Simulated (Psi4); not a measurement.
ZnHBr: single-point calculation

System: ZnHBr, SMILES [ZnH][Br].
Method: wB97X-D/def2-TZVP, RKS (Psi4 1.11).

The geometry comes from this level: PBE0-D4/def2-TZVP.

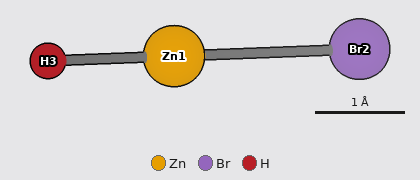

Fig. 1: The structure as given in the input (ball-and-stick view, seen at an oblique angle; atoms are numbered from 1 in the order of the input). Sticks mark near contacts. Bond lengths as drawn: Br–Zn 2.24 Å and H–Zn 1.52 Å.

Input file (calc.py):
```python
import psi4

psi4.set_memory(1600000000)
psi4.set_num_threads(1)
psi4.set_output_file('psi4.out', False)

mol = psi4.geometry("""
0 1
Zn    -0.193800    -0.111300    -0.118200
Br     1.589400     0.729900     0.948500
H     -1.406500    -0.683300    -0.843500
symmetry c1
""")

psi4.set_options({
    'basis': 'def2-TZVP',
    'puream': True,
    'scf_type': 'pk',
    'dft_radial_points': 99,
    'dft_spherical_points': 590,
})

energy_value = psi4.energy('WB97X-D')
print(f'WB97X-D energy: {energy_value:.10f} Eh')
for k, v in sorted(psi4.core.scalar_variables().items()):
    print(f'{k:45s} {v:18.10f}')
```

Hardware: 1 thread of Intel Xeon (Sapphire Rapids), 16 GiB of memory available, shared host.

Launched with:
```bash
python calc.py
```

Output:
```
Psi4 1.11 release

   => Loading Basis Set <=

    Name: DEF2-TZVP
    Role: ORBITAL
    Keyword: BASIS

   => WB97X-D: Empirical Dispersion <=

    Chai and Head-Gordon Dispersion Correction

        s6 =       1.000000

         ---------------------------------------------------------
                                   SCF
                              RKS Reference
                        1 Threads,   1525 MiB Core
         ---------------------------------------------------------

  ==> Geometry <==

    Molecular point group: c1
    Full point group: C1

    Geometry (in Angstrom), charge = 0, multiplicity = 1:

       Center              X                  Y                   Z               Mass
    ------------   -----------------  -----------------  -----------------  -----------------
         ZN          -0.000000472017    -0.000000696170    -1.219112177231    63.929142010000
         BR          -0.000000472017    -0.000000696170     1.022598903618    78.918337600000
         H            0.000066902886     0.000098673947    -2.743541698588     1.007825032230

  Running in c1 symmetry.

  Rotational constants: A = 1218956656.49579  B =      0.09106  C =      0.09106 [cm^-1]
  Rotational constants: A = 36543401224633.50781  B =   2729.93101  C =   2729.93101 [MHz]
  Nuclear repulsion =  263.194240811802160

  Charge       = 0
  Multiplicity = 1
  Electrons    = 66
  Nalpha       = 33
  Nbeta        = 33

  ==> Algorithm <==

  SCF Algorithm Type is PK.
  DIIS enabled.
  MOM disabled.
  Fractional occupation disabled.
  Guess Type is SAD.
  Energy threshold   = 1.00e-06
  Density threshold  = 1.00e-06
  Integral threshold = 1.00e-12

  ==> Primary Basis <==

  Basis Set: DEF2-TZVP
    Blend: DEF2-TZVP
    Number of shells: 36
    Number of basis functions: 102
    Number of Cartesian functions: 116
    Spherical Harmonics?: true
    Max angular momentum: 3

  ==> DFT Potential <==

   => LibXC <=

    Version 7.1.2

   => Composite Functional: WB97X-D <=

    wB97X-D Hyb-GGA Exchange-Correlation Functional

    Deriv               =              1
    GGA                 =           TRUE
    Meta                =          FALSE

    Exchange Hybrid     =           TRUE
    MP2 Hybrid          =          FALSE

   => Exchange-Correlation Functionals <=

    1.0000   wB97X-D range-separated functional

   => Exact (HF) Exchange <=

    0.7780            HF,LR [omega = 0.2000]
    0.2220               HF

   => LibXC Density Thresholds  <==

    XC_HYB_GGA_XC_WB97X_D:  1.00E-14

   => Molecular Quadrature <=

    Radial Scheme          =       TREUTLER
    Pruning Scheme         =           NONE
    Nuclear Scheme         =       TREUTLER

    Blocking Scheme        =         OCTREE
    BS radius alpha        =              1
    Pruning alpha          =              1
    Radial Points          =             99
    Spherical Points       =            590
    Total Points           =         165723
    Total Blocks           =           1331
    Max Points             =            256
    Max Functions          =            101
    Weights Tolerance      =       1.00E-15

  ==> Integral Setup <==

  Using in-core PK algorithm.
   Calculation information:
      Number of atoms:                   3
      Number of AO shells:              36
      Number of primitives:             82
      Number of atomic orbitals:       116
      Number of basis functions:       102

      Integral cutoff                 1.00e-12
      Number of threads:                 1

  Performing in-core PK
  Using 41398893 doubles for integral storage.
  We computed 188659 shell quartets total.
  Whereas there are 222111 unique shell quartets.

  Computing range-separated integrals for PK
  We computed 188659 wK shell quartets total.
  Whereas there are 222111 wK unique shell quartets.

  ==> DiskJK: Disk-Based J/K Matrices <==

    J tasked:                  Yes
    K tasked:                  Yes
    wK tasked:                 Yes
    Omega:               2.000E-01
    Memory [MiB]:              825
    Schwarz Cutoff:          1E-12

  Cached 50.0% of DFT collocation blocks in 0.168 [GiB].

  Minimum eigenvalue in the overlap matrix is 8.3206902742E-03.
  Reciprocal condition number of the overlap matrix is 2.0451198743E-03.
    Using symmetric orthogonalization.

  ==> Pre-Iterations <==

  SCF Guess: Superposition of Atomic Densities via on-the-fly atomic UHF (no occupation information).

   -------------------------
    Irrep   Nso     Nmo
   -------------------------
     A        102     102
   -------------------------
    Total     102     102
   -------------------------

  ==> Iterations <==

                        Total Energy        Delta E     RMS |[F,P]|

   @RKS iter SAD: -4349.64964420018805   -4.34965e+03   0.00000e+00
   @RKS iter   1: -4351.54402952470173   -1.89439e+00   4.24175e-02 DIIS/ADIIS
   @RKS iter   2: -4307.87901802314263    4.36650e+01   9.09174e-02 DIIS/ADIIS
   @RKS iter   3: -4353.22002143718692   -4.53410e+01   3.01510e-02 DIIS/ADIIS
   @RKS iter   4: -4354.29788690663008   -1.07787e+00   2.81319e-03 DIIS/ADIIS
   @RKS iter   5: -4354.31272620081654   -1.48393e-02   7.05738e-04 DIIS/ADIIS
   @RKS iter   6: -4354.31459905440352   -1.87285e-03   1.30318e-04 DIIS/ADIIS
   @RKS iter   7: -4354.31464773992775   -4.86855e-05   2.57325e-05 DIIS
   @RKS iter   8: -4354.31465131061032   -3.57068e-06   7.38809e-06 DIIS
   @RKS iter   9: -4354.31465156640297   -2.55793e-07   1.50862e-06 DIIS
   @RKS iter  10: -4354.31465158547871   -1.90757e-08   3.59016e-07 DIIS
  Energy and wave function converged.

  ==> Post-Iterations <==

   Electrons on quadrature grid:
      Ntotal   =   65.9999987240 ; deviation = -1.276e-06

    Orbital Energies [Eh]
    ---------------------

    Doubly Occupied:

       1A   -483.111498     2A   -347.556160     3A    -62.660379
       4A    -56.450097     5A    -56.448591     6A    -56.448591
       7A    -42.421957     8A    -37.379179     9A    -37.379179
      10A    -37.376795    11A     -8.801703    12A     -6.618970
      13A     -6.613958    14A     -6.613958    15A     -4.986644
      16A     -3.371042    17A     -3.371042    18A     -3.367191
      19A     -2.723516    20A     -2.721938    21A     -2.721938
      22A     -2.717911    23A     -2.717911    24A     -0.852342
      25A     -0.645279    26A     -0.637663    27A     -0.637663
      28A     -0.636872    29A     -0.636872    30A     -0.457471
      31A     -0.402630    32A     -0.375995    33A     -0.375995

    Virtual:

      34A      0.031722    35A      0.031722    36A      0.040145
      37A      0.134191    38A      0.164176    39A      0.225553
      40A      0.225553    41A      0.266403    42A      0.279617
      43A      0.279617    44A      0.301892    45A      0.301892
      46A      0.355483    47A      0.358907    48A      0.358907
      49A      0.424552    50A      0.424552    51A      0.468407
      52A      0.556737    53A      0.556737    54A      0.565482
      55A      0.700904    56A      0.995397    57A      1.180290
      58A      1.180290    59A      1.237135    60A      1.237135
      61A      1.268661    62A      1.436555    63A      1.436561
      64A      1.500038    65A      1.500038    66A      1.587267
      67A      1.619766    68A      1.619767    69A      1.623768
      70A      1.623768    71A      1.633091    72A      1.633091
      73A      1.693407    74A      1.719828    75A      1.719828
      76A      1.791964    77A      1.861192    78A      1.861192
      79A      2.381453    80A      2.381453    81A      2.450149
      82A      2.477584    83A      2.970025    84A      3.982647
      85A      4.097956    86A      4.097972    87A      4.165216
      88A      4.165216    89A      4.292438    90A      4.833159
      91A      4.833159    92A      4.905569    93A      4.905569
      94A      5.372546    95A      6.559962    96A      6.559962
      97A      6.564231    98A      6.564233    99A      6.573288
     100A      6.573288   101A      6.643199   102A      7.497667

    Final Occupation by Irrep:
              A
    DOCC [    33 ]
    NA   [    33 ]
    NB   [    33 ]

  @RKS Final Energy: -4354.31465158547871

   => Energetics <=

    Nuclear Repulsion Energy =            263.1942408118021604
    One-Electron Energy =               -6590.7829586981997636
    Two-Electron Energy =                2095.1485751964678457
    DFT Exchange-Correlation Energy =    -121.8742879358965183
    Empirical Dispersion Energy =          -0.0002209596518201
    VV10 Nonlocal Energy =                  0.0000000000000000
    Total Energy =                      -4354.3146515854768950

Computation Completed

Properties will be evaluated at   0.000000,   0.000000,   0.000000 [a0]

Properties computed using the SCF density matrix

 Multipole Moments:

 ------------------------------------------------------------------------------------
     Multipole            Electronic (a.u.)      Nuclear  (a.u.)        Total (a.u.)
 ------------------------------------------------------------------------------------

 L = 1.  Multiply by 2.5417464519 to convert [e a0] to [Debye]
 Dipole X            :         -0.0001006            0.0000684           -0.0000322
 Dipole Y            :         -0.0001484            0.0001010           -0.0000475
 Dipole Z            :          6.0361063           -6.6630711           -0.6269648
 Magnitude           :                                                    0.6269648

 ------------------------------------------------------------------------------------

	total time  =          8 seconds =       0.13 minutes
```

Standard output:
```
WB97X-D energy: -4354.3146515855 Eh
CURRENT ENERGY                                  -4354.3146515855
CURRENT REFERENCE ENERGY                        -4354.3146515855
DD SOLVATION ENERGY                                 0.0000000000
DFT FUNCTIONAL TOTAL ENERGY                     -4354.3144306258
DFT TOTAL ENERGY                                -4354.3146515855
DFT VV10 ENERGY                                     0.0000000000
DFT XC ENERGY                                    -121.8742879359
DISPERSION CORRECTION ENERGY                       -0.0002209597
GRID ELECTRONS ALPHA                               32.9999993620
GRID ELECTRONS BETA                                32.9999993620
GRID ELECTRONS TOTAL                               65.9999987240
NUCLEAR REPULSION ENERGY                          263.1942408118
ONE-ELECTRON ENERGY                             -6590.7829586982
PCM POLARIZATION ENERGY                             0.0000000000
PE ENERGY                                           0.0000000000
SCF ITERATION ENERGY                            -4354.3146515855
SCF ITERATIONS                                     10.0000000000
SCF TOTAL ENERGY                                -4354.3146515855
TWO-ELECTRON ENERGY                              2095.1485751965
WB97X-D DISPERSION CORRECTION ENERGY               -0.0002209597
XC GRID RADIAL POINTS                              99.0000000000
XC GRID SPHERICAL POINTS                          590.0000000000
XC GRID TOTAL POINTS                           165723.0000000000
```

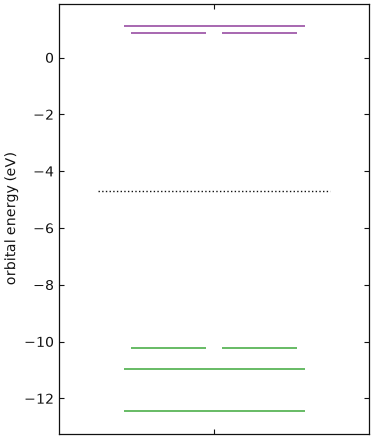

Fig. 2: Orbital energies near the frontier; the dotted line parts filled from empty levels, and levels within 0.02 eV of each other stand side by side. Highest filled −10.23 eV, lowest empty 0.86 eV, 11.09 eV apart.

Summary:

```tsv
quantity	value
outcome	converged
total energy	−4354.314652 hartree
dispersion energy	−0.000221 hartree
basis functions	102
HOMO	−10.23 eV
LUMO	0.86 eV
dipole moment	1.59 D
wall time	9.9 s
peak memory	0.74 GiB
```
